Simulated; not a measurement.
# HfH4SO3: a changed input and its effect

System: HfH4SO3.
Method of run A: RKS PBE0-D4/def2-TZVPP.

The geometry comes from this level: PBE0-D4/def2-TZVP. Text and figures count atoms from 1; the logs count them from 0 in places.

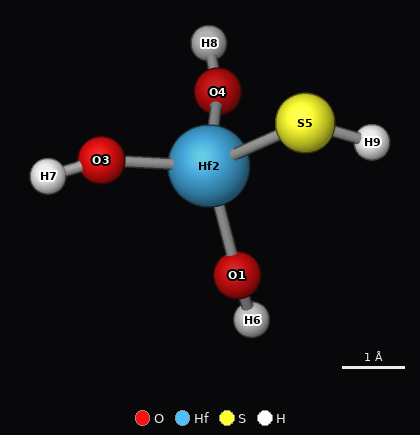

Figure 1. The structure (ball-and-stick view, seen at a tilt; atoms are numbered from 1 in the order of the input). Sticks mark near contacts.

**Input, run A**
```yaml
crystal:
  periodic: [false, false, false]
  atoms:
    - {symbol: O, position_ang: [-1.260728, 1.366143, 0.202506]}
    - {symbol: Hf, position_ang: [0.106207, 0.047217, -0.080194]}
    - {symbol: O, position_ang: [1.572767, 0.700901, -1.126354]}
    - {symbol: O, position_ang: [-0.692369, -1.504948, -0.883896]}
    - {symbol: S, position_ang: [1.113511, -0.562581, 2.099788]}
    - {symbol: H, position_ang: [-2.109220, 1.795269, 0.174262]}
    - {symbol: H, position_ang: [2.104691, 1.278288, -1.664177]}
    - {symbol: H, position_ang: [-0.744790, -2.318296, -1.374675]}
    - {symbol: H, position_ang: [-0.090059, -0.802004, 2.652741]}
basis:
  gaussian: {orbitals: def2-TZVPP}
hamiltonian: {xc: pbe0, dispersion: d4}
output: {orbitals: {seedname: orbitals}}
```

Hardware: 4 CPU threads, shared host.

**Output (run A)**
```
Functional definition: PBE0
  parameter a = 0.25
  parameter kappa = 0.804
  parameter beta = 0.06672455060314922
  exchange = (1 - a)*pbe_x(kappa = kappa, mu = beta*pi^2/3) + a*exact_x
  correlation = pbe_c(beta = beta)
1408 factors; their error is unknown
mean field evaluation 1: about -18332.2551 eV, gradient 9.9e1 eV
mean field evaluation 2: about -18279.1925 eV, gradient 1.9e2 eV
mean field evaluation 4: about -18347.8767 eV, gradient 7.2e0 eV
mean field evaluation 8: about -18348.0003 eV, gradient 2.8e-1 eV
mean field evaluation 16: about -18348.0363 eV, gradient 1.6e-4 eV
mean field -18348.03629866 eV, -674.2778972302 hartree, gradient 8.6e-5 eV, S^2 0.000000; 0 other end points of the search recorded, 0 dependent functions left out
reference -18348.03633181 eV, -674.2778984481 hartree; 28, 28 occupied and 219, 219 virtual orbitals, 1408 factors
Total energy: -18348.19378129 eV, -674.2836846101 hartree
```

For run B the input was changed thus:
```diff
-hamiltonian: {xc: pbe0, dispersion: d4}
+hamiltonian: {xc: {name: wB97X-V}}
```

How does run B compare with run A?

The total energies belong to different models, so their difference says nothing on which is more stable or more accurate. The HOMO goes from −6.98 to −9.31 eV. The LUMO goes from −0.15 to 1.47 eV.

**Output (run B)**
```
Functional definition: wB97X-V
  parameter omega = 0.3/bohr
  parameter cx = 0.167
  parameter cx1 = 0.603
  parameter cx2 = 1.194
  parameter css0 = 0.556
  parameter css1 = -0.257
  parameter cos0 = 1.219
  parameter cos1 = -1.850
  parameter b = 6.0
  parameter c = 0.01
  exchange = spin_sum(e_x_unif_sr(omega)*poly(b97_u_x, 1 - cx, cx1, cx2)) + cx*exact_x_sr(omega) + exact_x_lr(omega)
  correlation = spin_sum(e_c_pw_same_spin*poly(b97_u_same, css0, css1))
      + integral(e_c_pw_opposite_spin*poly(b97_u_opposite, cos0, cos1)) + vv10(b, c)
1338 factors; their error is unknown
302 factors; integrals over basis functions are off by at most 1.2e-5 eV
mean field evaluation 1: about -18341.5977 eV, gradient 8.9e1 eV
mean field evaluation 2: about -18333.4649 eV, gradient 1.1e2 eV
mean field evaluation 4: about -18354.3467 eV, gradient 2.0e0 eV
mean field evaluation 8: about -18354.3594 eV, gradient 8.8e-2 eV
mean field evaluation 16: about -18354.3798 eV, gradient 2.3e-4 eV
mean field -18354.37977084 eV, -674.5110155328 hartree, gradient 4.9e-5 eV, S^2 0.000000; 0 other end points of the search recorded, 0 dependent functions left out
reference -18354.37976868 eV, -674.5110154536 hartree; 28, 28 occupied and 219, 219 virtual orbitals, 1338 factors
Total energy: -18354.37976868 eV, -674.5110154536 hartree
```

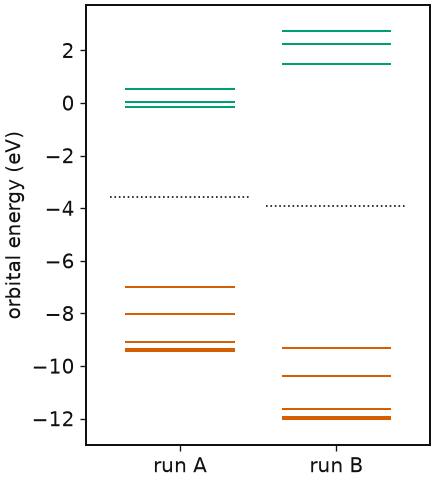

Figure 2. The five highest filled and three lowest empty orbital energies of the two runs; the dotted lines part filled from empty levels. The HOMO–LUMO gap is 6.83 eV in run A and 10.78 eV in run B.

**The two runs side by side**

```tsv
quantity	run A	run B
outcome	converged	converged
total energy (hartree)	−674.283685	−674.511015
HOMO (eV)	−6.98	−9.31
LUMO (eV)	−0.15	1.47
basis functions	247	247
wall time (shared host)	2.5 s	6 s
```
